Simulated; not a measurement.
Input

```
crystal:
  periodic: [false, false, false]
  atoms:
    - { symbol: Zn, position_ang: [-0.3791, -0.9421, -0.7011] }
    - { symbol: O, position_ang: [0.4984, -0.2527, 1.1931] }
    - { symbol: O, position_ang: [-1.2699, -2.4146, -1.0244] }
    - { symbol: H, position_ang: [0.3584, 0.9011, 0.6837] }
    - { symbol: As, position_ang: [-0.2711, 1.8607, -0.9333] }
    - { symbol: H, position_ang: [0.891, -0.2751, 2.0685] }
    - { symbol: H, position_ang: [-1.0083, -3.2196, -0.5818] }
    - { symbol: H, position_ang: [-0.033, 2.3704, 0.4841] }
    - { symbol: H, position_ang: [1.2137, 1.9719, -1.1888] }
basis:
  gaussian: { orbitals: def2-SVP }
hamiltonian:
  xc: pbe0
relax:
  f_tol: 0.15
  max_steps: 25
  restrain:
    - { distance: [0, 4], at: 2.41, k: 30.0 }
    - { distance: [3, 1], at: 0.97, k: 30.0 }
    - { distance: [0, 1], at: 3.18, k: 30.0 }
    - { distance: [3, 4], at: 2.8, k: 30.0 }
output:
  orbitals: {}
```

Command:

```sh
dft run input.yaml --threads 2 --pin off --max-ram 3072MiB --backend cpu --events-out ev --progress --plain --runs-dir out
```

The fields are those of the run's last geometry, not of the input's.

All numbers below come from an electronic-structure code, RKS PBE0/def2-SVP.

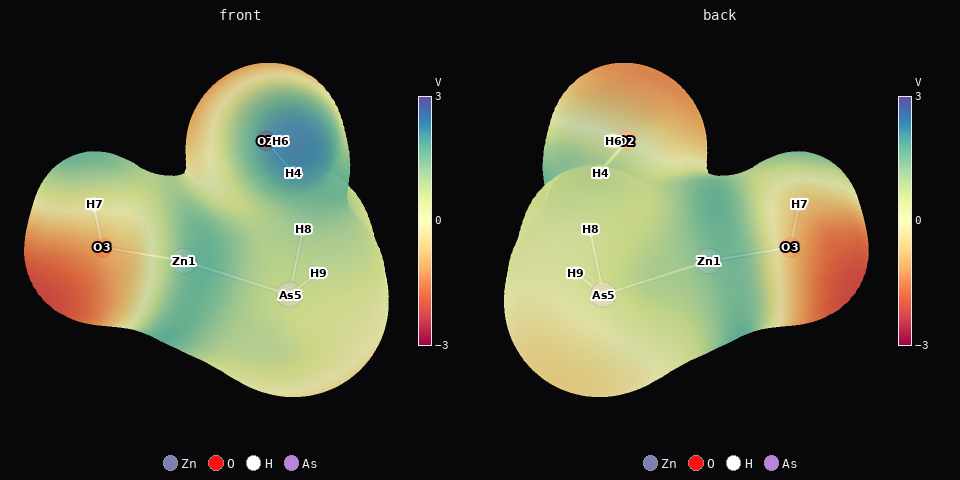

AsH$_{3}$OZn···H$_{2}$O. The electrostatic potential painted on the density surface at 0.002 e/bohr³, seen from the front and from behind; the colour scale runs from red (negative) to blue (positive).

Question: Where is the surface potential most negative and most positive?

Answer: The most negative region (about −2.2 V, or −51 kcal/mol for a unit charge) lies over O3, the most positive (about +2.4 V, or +55 kcal/mol for a unit charge) over H6. O3 is a likely acceptor of a hydrogen bond.

Time and hardware: the PBE0/def2-SVP relaxation behind this (9 atoms in its input) needed 1.7 min of wall time on 2 threads of AMD EPYC 7R43 (Zen 3), with a peak memory of 0.32 GiB. The host was shared, and the program was a development build.
